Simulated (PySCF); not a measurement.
**r2SCAN/def2-SVP run of BeH2 (SMILES [H][Be][H])**

What is the vertical ionisation energy of BeH2 at r2SCAN/def2-SVP? Input form: a Python script.

The calculation is run with PySCF 2.14.0.

7 further runs of the same task are left out: 7 set aside as unsound or not needed.

## (1) The structure to begin with

The species is BeH2 (3 atoms), meant as a singlet with charge 0. SMILES: `[H][Be][H]`. The shape comes from GFN2-xTB, which is rough for such elements, and wasn't checked as a minimum.

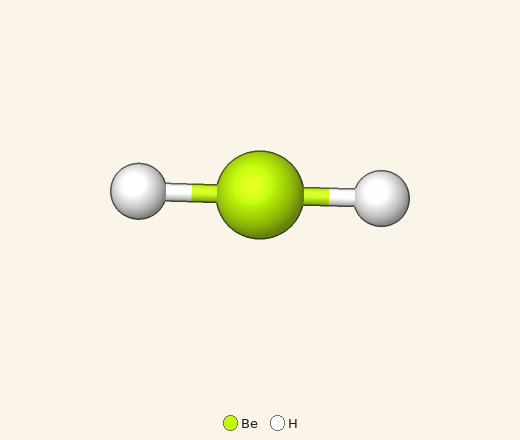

The structure, seen from a chosen angle (beryllium green, hydrogen white).

## (2) A single-point energy at r2SCAN/def2-SVP

job.py reads:

```python
from pyscf import gto, dft

system = gto.Mole()
system.atom = '''
Be    -0.001587    -0.000907    -0.000057
H     -0.034355    -0.043029     2.417186
H      0.035961     0.043936    -2.417149
'''
system.max_memory = 1860
system.unit = 'bohr'
system.spin = 0
system.basis = 'def2-svp'
system.verbose = 3
system.build()

mf = dft.RKS(system, xc='r2scan')
mf.grids.level = 5
mf.conv_tol = 1e-10
mf.kernel()
if not mf.converged:
    mf = mf.newton().run(mf.mo_coeff, mf.mo_occ)

etot = mf.e_tot
print('Final energy', etot)
```

Run with:

```bash
$ OMP_NUM_THREADS=1 python job.py
```

The program printed:

```text
converged SCF energy = -15.8701626442464
Final energy -15.870162644246399
```

Wall time 1.9 s (1 thread of Arm Neoverse V1, shared host); peak memory 0.18 GiB.

## (3) The doublet cation

calc.py reads:

```python
from pyscf import gto, dft

molecule = gto.M(
    atom='''
Be  -0.000840  -0.000480  -0.000030
H   -0.018180  -0.022770   1.279120
H    0.019030   0.023250  -1.279100
''',
    spin=1,
    verbose=3,
    charge=1,
    basis='def2-svp',
    max_memory=1860,
)

myscf = dft.UKS(molecule, xc='r2scan')
myscf.grids.level = 5
myscf.conv_tol = 1e-10
myscf.kernel()
if not myscf.converged:
    myscf = myscf.newton().run(myscf.mo_coeff, myscf.mo_occ)

e_tot = myscf.e_tot
print('E(%s) = %.9f' % ('R2SCAN', e_tot))
```

Run with:

```bash
$ OMP_NUM_THREADS=1 python calc.py
```

The program printed:

```text
WARN: HOMO -0.363575718740341 >= LUMO -0.363575718740339

converged SCF energy = -15.4347786281885  <S^2> = 0.76550516  2S+1 = 2.0154455
E(R2SCAN) = -15.434778628
```

Wall time 3.3 s (1 thread of Arm Neoverse V1, shared host); peak memory 0.19 GiB.

## (4) Outcome

At r2SCAN/def2-SVP:

| quantity | value |
| --- | --- |
| singlet BeH2: total energy | -15.87016 Eh |
| singlet BeH2: dipole moment | 0.00 D |
| singlet BeH2: HOMO energy | -7.87 eV |
| singlet BeH2: LUMO energy | -1.04 eV |
| singlet BeH2: HOMO–LUMO gap | 6.83 eV |
| doublet cation: total energy | -15.43478 Eh |
| doublet cation: HOMO energy (highest over α and β) | -16.89 eV |
| doublet cation: LUMO energy (lowest over α and β) | -15.80 eV |
| doublet cation: ⟨S²⟩ | 0.766 |
| vertical ionisation energy (to the doublet cation) | 11.847 eV |

**Reading.** Removing an electron at fixed nuclei costs 11.85 eV (273 kcal/mol). The negative HOMO energy of the first species, 7.87 eV, lies 3.98 eV below that difference. Mulliken charges (doublet cation) run from +0.14 on H2 to +0.72 on Be1.
